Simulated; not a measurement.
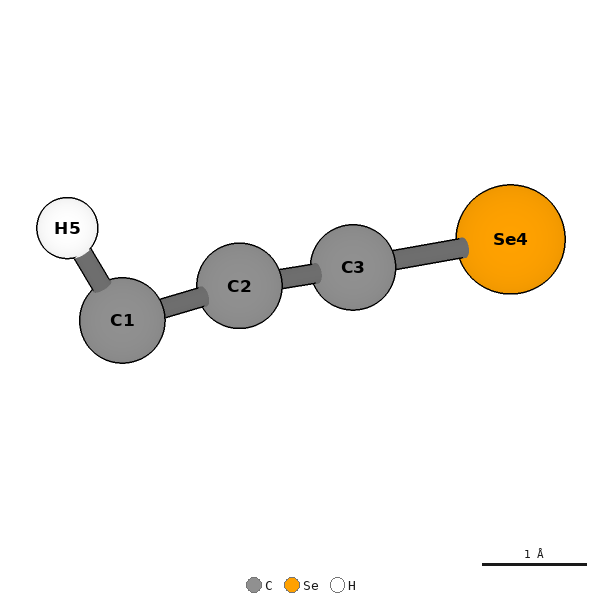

The species has charge −1 and is a spin singlet. Computed geometry: PBE0-D4/def2-TZVPD optimisation. No frequency run is at hand to confirm it as a minimum.

### What is the geometry at C3?

C3 has 2 neighbours (C2 at 1.26, Se4 at 1.76 Å); the arrangement is linear.

### Describe the coordination of atom 2.

C2 has 2 neighbours (C1 at 1.33, C3 at 1.26 Å); the arrangement is linear.

### Describe the coordination of atom 1.

C1 has 2 neighbours (C2 at 1.33, H5 at 1.11 Å); the arrangement is bent.

A run of the PBE0-D4/def2-TZVPD relaxation behind this (5 atoms in its input) took 3.5 min (wall time) on 2 threads of Intel Xeon Platinum 8259CL. The host was shared, so the time is rough. The program was a development build.
